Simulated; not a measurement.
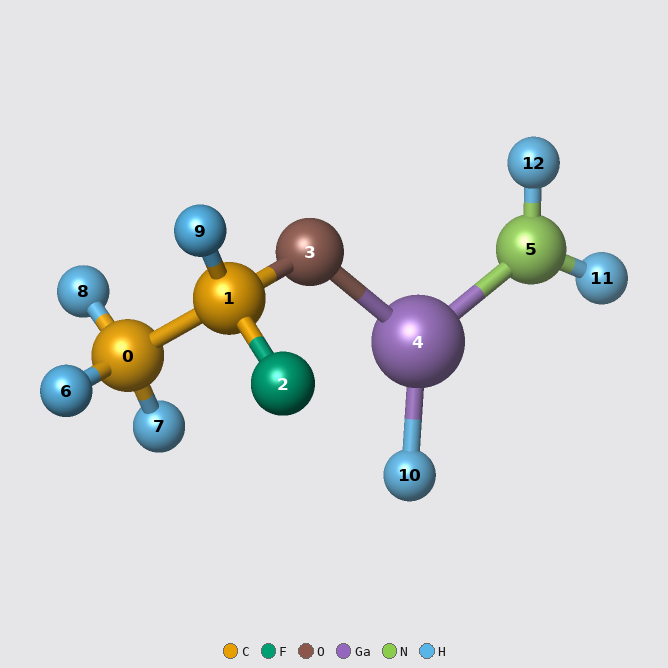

The picture shows the input geometry. Atoms are numbered from 0, in the order of the input.

Input file:

```yaml
crystal:
  periodic: [false, false, false]
  atoms:
    - {symbol: C, position_ang: [0.289641, -2.067269, 0.179350]}
    - {symbol: C, position_ang: [1.085710, -0.788286, 0.235685]}
    - {symbol: F, position_ang: [1.603836, -0.557749, -1.051771]}
    - {symbol: O, position_ang: [0.367342, 0.297411, 0.628357]}
    - {symbol: Ga, position_ang: [-0.714919, 1.182341, -0.518066]}
    - {symbol: N, position_ang: [-1.145140, 2.780409, 0.193796]}
    - {symbol: H, position_ang: [0.918866, -2.899748, -0.139017]}
    - {symbol: H, position_ang: [-0.536524, -1.959930, -0.528073]}
    - {symbol: H, position_ang: [-0.117128, -2.285593, 1.167874]}
    - {symbol: H, position_ang: [1.963883, -0.886162, 0.886326]}
    - {symbol: H, position_ang: [-1.242454, 0.604531, -1.851033]}
    - {symbol: H, position_ang: [-1.729918, 3.462500, -0.254930]}
    - {symbol: H, position_ang: [-0.743205, 3.117534, 1.051502]}
basis:
  gaussian: {orbitals: def2-SVP}
hamiltonian: {xc: {name: PBE}, dispersion: d3bj}
md: {timestep: 1 fs, n_steps: 50, ensemble: nvt_langevin, temperature: 300, initial_velocities: maxwell_boltzmann, friction: 0.01, seed: 18}
```

Command:

```sh
dft run in.yaml --threads 2 --pin off --events-out ev --progress --plain --max-ram 32768MiB --backend cpu
```

What the program printed (its end):

```
mean field -60790.56122787 eV, -2234.0119198020 hartree, gradient 2.1e-5 eV, S^2 0.000000; 1 other end points of the search recorded, 0 dependent functions left out
the calculation of the forces begins
reference -60790.56127142 eV, -2234.0119214022 hartree; 37, 37 occupied and 100, 100 virtual orbitals, 1540 factors
md step    50: t =    50.00 fs  T =   186.6 K  F+E_penalty+E_count = -60790.78911938 eV  E_kin = 0.313548 eV  (31 SCF iters, 3 dispersion substeps)
Total energy: -60790.78916293 eV, -2234.0202962608 hartree
Atom 0 at     0.333744    -2.156922     0.241030 Å, force     0.381250    -1.153480    -0.695787 eV/Å
Atom 1 at     1.118466    -0.862325     0.163599 Å, force     1.177168     0.793509     1.363010 eV/Å
Atom 2 at     1.631496    -0.648054    -1.103197 Å, force     0.237088    -0.350880    -0.759898 eV/Å
Atom 3 at     0.390779     0.248185     0.512851 Å, force    -0.351334     0.130275     0.523362 eV/Å
Atom 4 at    -0.658739     1.275161    -0.577897 Å, force     0.342060    -0.718400    -0.312075 eV/Å
Atom 5 at    -1.103595     2.817179     0.237436 Å, force    -1.392183     1.705313     0.982804 eV/Å
Atom 6 at     0.956238    -3.043981    -0.173817 Å, force    -0.847884     1.142445     0.242740 eV/Å
Atom 7 at    -0.680227    -2.076827    -0.273310 Å, force     0.899528    -0.116401     0.351454 eV/Å
Atom 8 at     0.204544    -2.398221     1.310082 Å, force    -0.348475     0.048734     0.130710 eV/Å
Atom 9 at     2.057835    -0.879874     0.892656 Å, force    -1.272689    -0.250934    -1.033025 eV/Å
Atom 10 at    -0.963481     0.805707    -2.043041 Å, force    -0.080466     0.176392     0.117132 eV/Å
Atom 11 at    -1.882597     3.431031    -0.149700 Å, force     1.179851    -0.939887     0.452947 eV/Å
Atom 12 at    -1.028227     3.014376     1.275479 Å, force     0.076086    -0.466687    -1.363373 eV/Å
Dipole moment:    -0.429195     0.138536     0.182775 e Å
```

The run converged.

The calculation behind this (13 atoms in its input) took 1.9 min of wall time on 2 threads of AMD EPYC 7R13. The host was shared with other jobs. The program was a development build.
